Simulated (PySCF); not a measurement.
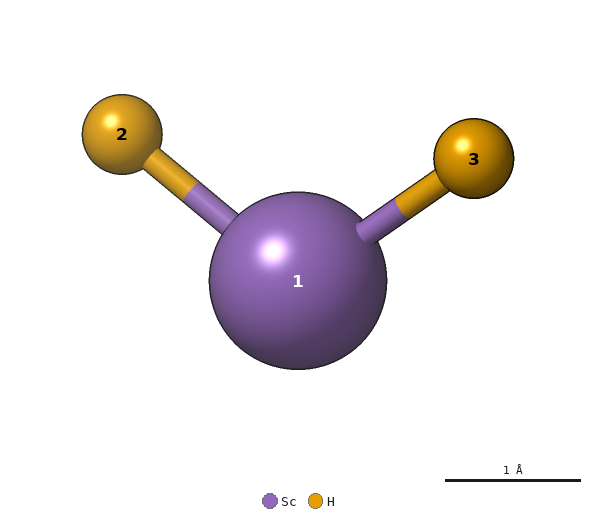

The view is orthographic, and the bar gives the scale. The species has charge +1 and is a spin singlet. The geometry was computed by an optimisation with PBE0/def2-TZVP.

Reconstruct the coordinates (Å) as seen: x to the right, y up, z towards the viewer, origin at the mean of the atomic positions.

```xyz
3
ScH2
Sc   0.00  -0.66  -0.12
H   -1.30   0.42  -0.44
H    1.30   0.24   0.56
```

The search tried a few shapes and spins; others may lie lower.

Cost: the calculation behind this (3 atoms in its input) took 7.8 s of wall time on 4 threads (processor not recorded).
